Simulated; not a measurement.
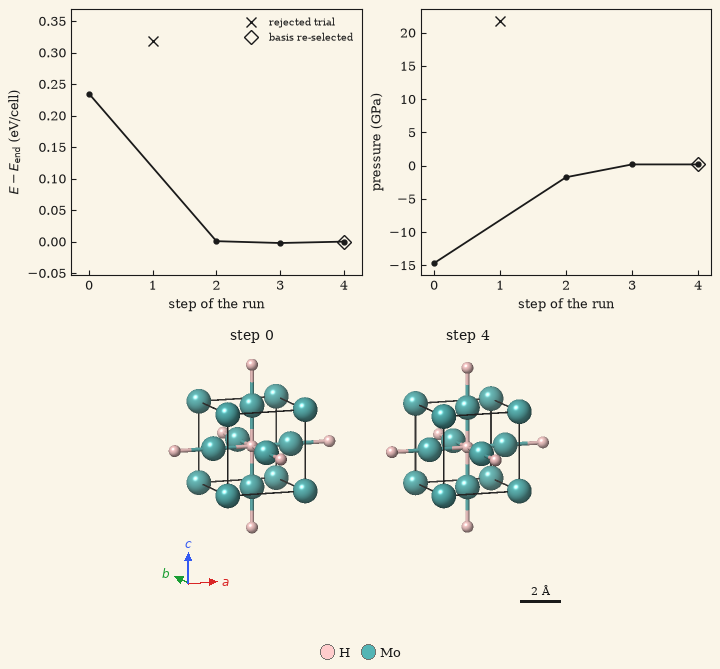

First and last geometry of a relaxation of a crystal of Mo₄H (a generated structure, set up in Pm-3m) (coarse preliminary run), with the history of the run. A ball-and-stick model of the cell of the calculation, seen slightly off an axis.

Computed with an electronic-structure code, DFT PBE, scalar-relativistic, plane waves, PAW.

The input:
```yaml
crystal:
  lattice:
    - [4.14227352, 0.0, 0.0]
    - [0.0, 4.14227352, 0.0]
    - [0.0, 0.0, 4.14227352]
  atoms:
    - { symbol: H, position: [0.5, 0.5, 0.5] }
    - { symbol: Mo, position: [0.0, 0.5, 0.5] }
    - { symbol: Mo, position: [0.5, 0.5, 0.0] }
    - { symbol: Mo, position: [0.5, 0.0, 0.5] }
    - { symbol: Mo, position: [0.0, 0.0, 0.0] }
basis:
  ecutwfc: 420
kpoints:
  mp_grid: { grid: [4, 4, 4] }
hamiltonian:
  xc: pbe
scf:
  occupations: { method: gaussian, width: 0.1 }
  lower_state_search: "off"
output:
  forces: true
  stress: true
  eigenvalues: true
relax:
  adjacent_minimum: "off"
  f_tol: 0.04
  max_steps: 70
  cell: { stress_tol: 0.4 }
```

Run as
```bash
dft run input.yaml --threads 1 --pin off --max-ram 2048MiB --backend cpu --events-out ev --progress --plain --runs-dir out
```

Q: Did the run converge, and what did it change?

A: It converged. The atoms keep their places relative to the cell (all moves are under 0.005 Å). Cell: a = b = c 4.142 → 4.045 Å (−2.3 %). Volume −6.9 %. Near-neighbour distances that change, for instance: Mo2–Mo3 2.929 → 2.860 Å, H1–Mo2 2.071 → 2.022 Å. The space group stays Pm-3m (No. 221). The energy falls by 0.235 eV per cell of the calculation in 2 accepted moves (4 points after the start). All forces vanish by symmetry, so only the cell relaxes. The pressure goes from −14.68 to 0.18 GPa. The line search rejected the trial step at point 1 of the run, counted from 0. The SCF was repeated once at an unchanged geometry on a basis and grid sized afresh for the cell, which shifted the energy by 2.2 meV per cell of the calculation at most.

Limits of the set-up: the k-point mesh may be coarse for a cell with partly filled bands.

Time and hardware: the PBE cell relaxation behind this (5 atoms in its input) needed 7.5 s on one thread of Arm Neoverse V2, with a peak memory of 0.31 GiB. The host was shared, so the time is rough. The program was a development build.
